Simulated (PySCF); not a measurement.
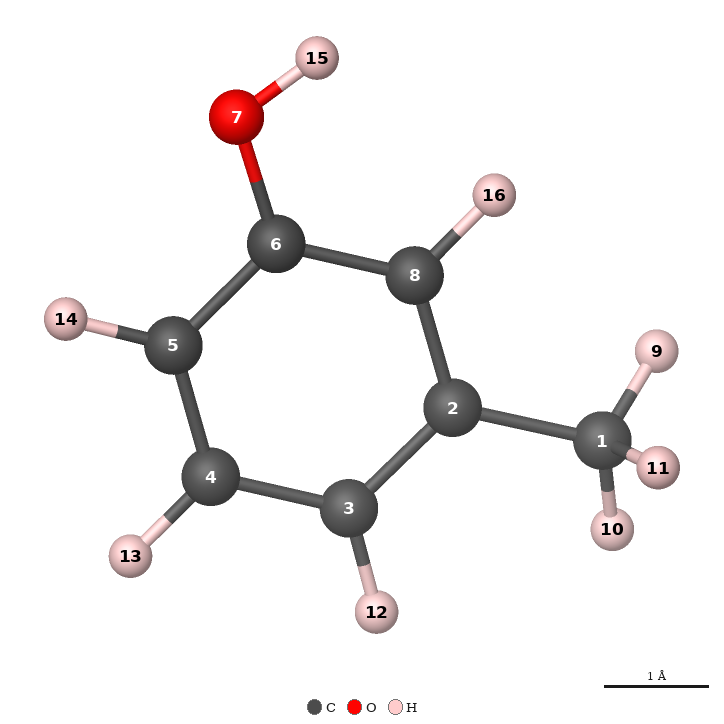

Orthographic view with a scale bar. Computed geometry: PBE0-D3(BJ)/def2-SVP optimisation. No frequency run is at hand to confirm it as a minimum.

Give an XYZ file in the frame of the picture: x to the right, y up, z towards the viewer, origin at the mean of the atomic positions.

```xyz
16
C7H8O
C    2.17  -0.69  -0.52
C    0.73  -0.37  -0.24
C   -0.27  -1.34  -0.39
C   -1.60  -1.04  -0.09
C   -1.95   0.23   0.36
C   -0.97   1.20   0.52
O   -1.35   2.42   0.96
C    0.36   0.90   0.22
H    2.69   0.17  -0.97
H    2.27  -1.54  -1.21
H    2.71  -0.95   0.40
H    0.00  -2.34  -0.76
H   -2.37  -1.80  -0.22
H   -2.99   0.48   0.60
H   -0.57   2.99   1.02
H    1.13   1.67   0.34
```

The PBE0-D3(BJ)/def2-SVP geometry optimisation behind this (16 atoms in its input) needed 47 s on one thread (processor not recorded).
